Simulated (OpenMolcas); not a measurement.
# Energy and gradient calculation, with input and output: As$_{2}$

The run: energy and gradient calculation of As$_{2}$, SMILES [As]#[As]. Method and program: HF/ANO-R2, RHF, sfX2C (OpenMolcas 26.06).

The geometry comes from this level: PBE0-D4/def2-TZVP.

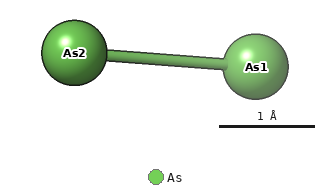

The structure (ball-and-stick view, seen at a tilt; atoms are numbered from 1 in the order of the input). Bond lengths as drawn: As–As 2.09 Å.

Results in brief:

| quantity | value |
| --- | --- |
| outcome | converged |
| total energy | −4518.183640 hartree |
| basis functions | 142 |
| largest force | 1.214 eV/Å |
| HOMO | −9.23 eV |
| LUMO | 0.36 eV |
| dipole moment | 0.00 debye |
| hardware | 1 thread of Arm Neoverse V2, 24 GiB of memory available, shared host |
| wall time | 100 s |
| peak memory | 1.2 GiB |

Notes:

These settings are looser than, or depart from, a standard set-up, so the numbers are not reference values for this system.

Input file:
```
* As2 Hartree-Fock
>>> EXPORT MOLCAS_PRINT=2

&GATEWAY
 Coord
 2
 angstrom
 As       0.000000       0.000000       0.002480
 As       0.000000       0.000000       2.091490
 Basis = ANO-R2
 Group = NoSym

&SEWARD

&SCF
 Thresholds = 0.001 0.1 0.1 1
 PrOrbitals = 1 1

&ALASKA
```

Command:
```bash
export MOLCAS_MEM=1860
pymolcas job.inp > job.log
```

Output:
```
--- Start Module: gateway ---

                                              &GATEWAY

                       available to each process: 1.9 GB of memory, 1 thread

++    Symmetry information:
      ---------------------

                    Character Table for C1

                             E
                    a        1  x, y, xy, Rz, z, xz, Ry, yz, Rx, I
--

++    Basis set information:
      ----------------------

      Basis set label: AS.ANO-R...6S5P4D3F1G.

      Electronic valence basis set:
      ------------------
      Associated Effective Charge  33.000000 au
      Associated Actual Charge     33.000000 au
      Nuclear Model: Finite nucleus - Gaussian distribution
        Gaussian exponent, Xi/bohr**(-2):  2.50420E+08

      Shell  nPrim  nBasis  Cartesian Spherical Contaminant
         s      21       6        X
         p      15       5        X
         d       9       4                 X
         f       6       3                 X
         g       4       1                 X
--

++    Molecular structure info:
      -------------------------

                    ************************************************
                    **** Cartesian Coordinates / bohr, angstrom ****
                    ************************************************

     Center  Label                x              y              z                     x              y              z
        1      AS1              0.000000       0.000000       0.004687              0.000000       0.000000       0.002480
        2      AS2              0.000000       0.000000       3.952343              0.000000       0.000000       2.091490
--

            Nuclear Potential Energy            275.85984858 au

--- Stop Module: gateway /rc=_RC_ALL_IS_WELL_ ---

--- Start Module: seward ---

                                              &SEWARD

                       available to each process: 1.9 GB of memory, 1 thread

               SEWARD will generate:
                  Multipole Moment integrals up to order  2
                  Kinetic Energy integrals
                  Nuclear Attraction integrals (finite nuclei - Gaussian type)
                  One-Electron Hamiltonian integrals
                  Velocity integrals
                  Relativistic X2C integrals
                  Orbital angular momentum around (  0.0000   0.0000   1.9785 )
                  Velocity quadrupole around (  0.0000   0.0000   1.9785 )
                  Atomic mean-field integrals
                  Two-Electron Repulsion integrals

                   Integrals are discarded if absolute value <: 1.00E-14
                   Integral cutoff threshold is set to       <: 1.00E-16

            Nuclear Potential Energy            275.85984858 au

      Basis set specifications :
      Symmetry species         a
      Basis functions          142

--- Stop Module: seward /rc=_RC_ALL_IS_WELL_ ---
--- Module seward spent 21 seconds ---

--- Start Module: scf ---

                                                &SCF

                       available to each process: 1.9 GB of memory, 1 thread

++    Input section:
      --------------

      Header of the integral files:

      Cartesian coordinates in angstrom:
      -----------------------------------------------------
      No.  Label        X            Y            Z
      -----------------------------------------------------
       1   AS1        0.00000000   0.00000000   0.00248000
       2   AS2        0.00000000   0.00000000   2.09149000
      -----------------------------------------------------
      Nuclear repulsion energy =  275.85984858
--

++    Orbital specifications:
      -----------------------

      Symmetry species               1
                                     a
      Frozen orbitals                0
      Occupied orbitals             33
      Secondary orbitals           109
      Deleted orbitals               0
      Total number of orbitals     142
      Number of basis functions    142
--

      Molecular charge                           0.000

++    Optimization specifications:
      ----------------------------

      SCF Algorithm: Conventional
      Minimized density differences are used
      Number of density matrices in core                 5
      Maximum number of NDDO SCF iterations            400
      Maximum number of HF SCF iterations              400
      Threshold for SCF energy change             1.00E-03
      Threshold for density matrix                1.00E-01
      Threshold for Fock matrix                   1.00E-01
      Threshold for linear dependence             1.00E-09
      Threshold at which DIIS is turned on        1.50E-01
      Maximum depth in the DIIS procedure                5
      Maximum depth in the BFGS Hessian update          30
      Threshold at which QNR/C2DIIS is turned on  7.50E-02
      Threshold for Norm(delta) (QNR/C2DIIS)      1.00E+00
      All orbitals punched on: SCFORB
--

      Input vectors read from INPORB
      Orbital file label: *Guess orbitals

++ Convergence information
                                   SCF        iterations: Energy and convergence statistics

Iter     Tot. SCF        One-elec.       Two-elec.     Energy      Max Dij or  Max Fij      DNorm      TNorm      AccCon     Time
         Energy          Energy          Energy        Change      Delta Norm                                                in Sec.

 The total and one-electron energies are shifted by a value of      4000. a.u.

   1  -518.062647342 -2837.247299483  2043.324803561   0.00E+00    2.22E-01*   8.75E-02     1.15E+01   5.58E+02   None         0.
   2  -518.164161282 -2847.211304864  2053.187295002  -1.02E-01*   7.96E-02    5.24E-02     9.55E-01   5.59E+02   EDIIS        0.
   3  -518.179225556 -2842.023023033  2047.983948897  -1.51E-02*   2.67E-02    1.46E-02     2.95E-01   5.58E+02   c2DIIS       0.
   4  -518.183563232 -2844.251636102  2050.208224291  -4.34E-03*   6.51E-03    2.57E-03     3.40E-02   5.59E+02   QNRc2DIIS    0.
   5  -518.183639860 -2843.758471210  2049.714982770  -7.66E-05    3.37E-03    1.68E-03     1.48E-02   5.59E+02   QNRc2DIIS    0.

       Convergence after   5 Iterations
--

 *****************************************************************************************************************************
 *                                             SCF/KS-DFT Program, Final results                                             *
 *                                                       Final Results                                                       *
 *****************************************************************************************************************************

::    Total SCF energy                              -4518.1836398596
      One-electron energy                           -6843.7584712099
      Two-electron energy                            2049.7149827702
      Nuclear repulsion energy                        275.8598485801
      Kinetic energy (interpolated)                  4799.6822689439
      Virial theorem                                    0.9413505700
      Total spin, S(S+1)                                0.0000000000
      Total spin, S                                     0.0000000000
      Max non-diagonal density matrix element           0.0054906750
      Max non-diagonal Fock matrix element              0.0008265848

      All orbitals with orbital energies smaller than  E(LUMO)+0.5 are printed

++    Molecular orbitals:
      -------------------

      Title: SCF orbitals

      Molecular orbitals for symmetry species 1: a

          Orbital            1         2         3         4         5         6         7         8         9        10
          Energy         -438.9729 -438.9729  -57.7911  -57.7911  -50.5018  -50.5018  -50.5018  -50.5018  -50.5008  -50.5008
          Occ. No.          2.0000    2.0000    2.0000    2.0000    2.0000    2.0000    2.0000    2.0000    2.0000    2.0000

          Orbital           11        12        13        14        15        16        17        18        19        20
          Energy           -8.2879   -8.2877   -5.9483   -5.9483   -5.9481   -5.9481   -5.9464   -5.9450   -2.0877   -2.0843
          Occ. No.          2.0000    2.0000    2.0000    2.0000    2.0000    2.0000    2.0000    2.0000    2.0000    2.0000

          Orbital           21        22        23        24        25        26        27        28        29        30
          Energy           -2.0843   -2.0832   -2.0832   -2.0830   -2.0830   -2.0765   -2.0765   -2.0718   -0.8754   -0.6237
          Occ. No.          2.0000    2.0000    2.0000    2.0000    2.0000    2.0000    2.0000    2.0000    2.0000    2.0000

          Orbital           31        32        33        34        35        36        37        38        39        40
          Energy           -0.3768   -0.3392   -0.3392    0.0132    0.0132    0.0983    0.0986    0.2620    0.3343    0.3449
          Occ. No.          2.0000    2.0000    2.0000    0.0000    0.0000    0.0000    0.0000    0.0000    0.0000    0.0000

          Orbital           41        42        43        44        45        46        47
          Energy            0.3449    0.4304    0.4304    0.4865    0.4865    0.4938    0.4938
          Occ. No.          0.0000    0.0000    0.0000    0.0000    0.0000    0.0000    0.0000

--

++    Molecular charges:
      ------------------

      Mulliken charges per centre and basis function type
      ---------------------------------------------------

                AS1     AS2
      1s       2.0000  2.0000
      2s       2.0000  2.0000
      2px      2.0000  2.0000
      2pz      2.0000  2.0000
      2py      2.0000  2.0000
      3s       1.9999  1.9999
      3px      2.0000  2.0000
      3pz      1.9998  1.9998
      3py      2.0000  2.0000
      4s       1.7961  1.7961
      3d2+     1.9999  1.9999
      3d1+     1.9996  1.9996
      3d0      1.9991  1.9991
      3d1-     1.9996  1.9996
      3d2-     1.9999  1.9999
      4px      0.9481  0.9481
      4pz      1.1399  1.1399
      4py      0.9481  0.9481
      5s       0.0314  0.0314
      4d2+     0.0000  0.0000
      4d1+     0.0242  0.0242
      4d0      0.0232  0.0232
      4d1-     0.0242  0.0242
      4d2-     0.0000  0.0000
      5px      0.0125  0.0125
      5pz      0.0026  0.0026
      5py      0.0125  0.0125
      6s      -0.0025 -0.0025
      4f3+     0.0000  0.0000
      4f2+     0.0000  0.0000
      4f1+     0.0003  0.0003
      4f0      0.0004  0.0004
      4f1-     0.0003  0.0003
      4f2-     0.0000  0.0000
      4f3-     0.0000  0.0000
      5d2+     0.0000  0.0000
      5d1+     0.0096  0.0096
      5d0      0.0066  0.0066
      5d1-     0.0096  0.0096
      5d2-     0.0000  0.0000
      6px      0.0008  0.0008
      6pz      0.0001  0.0001
      6py      0.0008  0.0008
      5f3+     0.0000  0.0000
      5f2+     0.0000  0.0000
      5f1+     0.0028  0.0028
      5f0      0.0023  0.0023
      5f1-     0.0028  0.0028
      5f2-     0.0000  0.0000
      5f3-     0.0000  0.0000
      6d2+     0.0000  0.0000
      6d1+     0.0012  0.0012
      6d0      0.0005  0.0005
      6d1-     0.0012  0.0012
      6d2-     0.0000  0.0000
      5g4+     0.0000  0.0000
      5g3+     0.0000  0.0000
      5g2+     0.0000  0.0000
      5g1+     0.0000  0.0000
      5g0      0.0000  0.0000
      5g1-     0.0000  0.0000
      5g2-     0.0000  0.0000
      5g3-     0.0000  0.0000
      5g4-     0.0000  0.0000
      6f3+     0.0000  0.0000
      6f2+     0.0000  0.0000
      6f1+     0.0008  0.0008
      6f0      0.0005  0.0005
      6f1-     0.0008  0.0008
      6f2-     0.0000  0.0000
      6f3-     0.0000  0.0000
      Total   33.0000 33.0000

      N-E      0.0000 -0.0000

      Total electronic charge=   66.000000

      Total            charge=   -0.000000
--

++    Static properties:
      ------------------

      LoProp Charges per center

                   AS1      AS2
      Nuclear     33.0000  33.0000
      Electronic -33.0000 -33.0000

      Total       -0.0000  -0.0000
--

++    Natural Bond Order analysis
      ---------------------------
      Based on LoProp computed density
      -------------------------------------------------------------------------------------
      Atom A       Atom B       Bond Order
        AS1          AS2            1.552
      -------------------------------------------------------------------------------------
      NBO located      3.104 electrons involved in    1 bonds.
      NBO located      0.997 non-bonded electrons on atom AS1
      NBO located      0.999 non-bonded electrons on atom AS1
      NBO located      1.000 non-bonded electrons on atom AS1
      NBO located      1.000 non-bonded electrons on atom AS1
      NBO located      0.997 non-bonded electrons on atom AS1
      NBO located      0.997 non-bonded electrons on atom AS1
      NBO located      1.000 non-bonded electrons on atom AS1
      NBO located      1.000 non-bonded electrons on atom AS1
      NBO located      1.000 non-bonded electrons on atom AS1
      NBO located      1.000 non-bonded electrons on atom AS1
      NBO located      1.000 non-bonded electrons on atom AS1
      NBO located      1.000 non-bonded electrons on atom AS1
      NBO located      1.000 non-bonded electrons on atom AS1
      NBO located      1.000 non-bonded electrons on atom AS1
      NBO located      0.997 non-bonded electrons on atom AS2
      NBO located      0.999 non-bonded electrons on atom AS2
      NBO located      1.000 non-bonded electrons on atom AS2
      NBO located      1.000 non-bonded electrons on atom AS2
      NBO located      0.997 non-bonded electrons on atom AS2
      NBO located      0.997 non-bonded electrons on atom AS2
      NBO located      1.000 non-bonded electrons on atom AS2
      NBO located      1.000 non-bonded electrons on atom AS2
      NBO located      1.000 non-bonded electrons on atom AS2
      NBO located      1.000 non-bonded electrons on atom AS2
      NBO located      1.000 non-bonded electrons on atom AS2
      NBO located      1.000 non-bonded electrons on atom AS2
      NBO located      1.000 non-bonded electrons on atom AS2
      NBO located      1.000 non-bonded electrons on atom AS2
      The remaining    2.781 electrons are to be considered as diffuse
--

++    Molecular properties:
      ---------------------

      Charge (e):
                      =   -0.0000
      Dipole Moment (debye):
      Origin of the operator (angstrom)=    0.0000    0.0000    1.0470
                   X=  7.4482E-13               Y= -4.0118E-13               Z=  1.3190E-12           Total=  1.5670E-12
      Quadrupole Moment (debye*angstrom):
      Origin of the operator (angstrom)=    0.0000    0.0000    1.0470
                  XX= -3.6156E+01              XY= -2.1756E-13              XZ=  3.6895E-13              YY= -3.6156E+01
                  YZ=  3.4566E-14              ZZ= -3.4429E+01
      In traceless form (debye*angstrom)
                  XX= -8.6316E-01              XY= -3.2634E-13              XZ=  5.5343E-13              YY= -8.6316E-01
                  YZ=  5.1849E-14              ZZ=  1.7263E+00
--

--- Stop Module: scf /rc=_RC_ALL_IS_WELL_ ---
--- Module scf spent 3 seconds ---

--- Start Module: alaska ---

                                              &ALASKA

                       available to each process: 1.9 GB of memory, 1 thread

                     Threshold for contributions to the gradient: 1.000E-07

                    ********************************************
                    * Symmetry Adapted Cartesian Displacements *
                    ********************************************

           Irreducible representation : a
           Basis function(s) of irrep: x, y, xy, Rz, z, xz, Ry, yz, Rx, I

 Basis Label        Type   Center Phase
   1   AS1          x         1     1
   2   AS1          y         1     1
   3   AS1          z         1     1
   4   AS2          x         2     1
   5   AS2          y         2     1
   6   AS2          z         2     1

                     No automatic utilization of translational and rotational invariance of the energy is employed.

 Conventional ERI gradients!

 **************************************************
 *              Molecular gradients               *
 **************************************************

  Irreducible representation: a
 ------------------------------------------------------------------------------------------
                              X                       Y                       Z
 ------------------------------------------------------------------------------------------
  AS1               3.77786642949525E-14   -1.31990530228623E-14   -2.36009038192009E-02
  AS2              -3.77786642949527E-14    1.31990530228629E-14    2.36009038192293E-02
 ------------------------------------------------------------------------------------------

--- Stop Module: alaska /rc=_RC_ALL_IS_WELL_ ---
--- Module alaska spent 1 minute 13 seconds ---

.##################.
.# Happy landing! #.
.##################.

    Timing: Wall=99.41 User=96.66 System=2.64
```

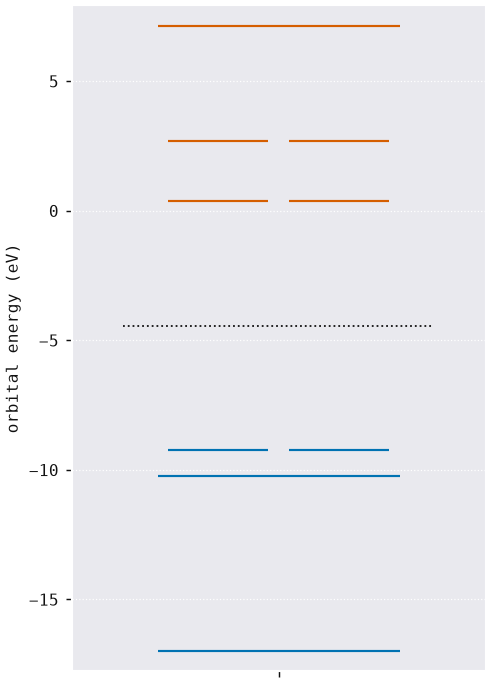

Orbital energies near the frontier; the dotted line parts filled from empty levels, and levels within 0.02 eV of each other stand side by side. Highest filled −9.23 eV, lowest empty 0.36 eV, 9.59 eV apart.
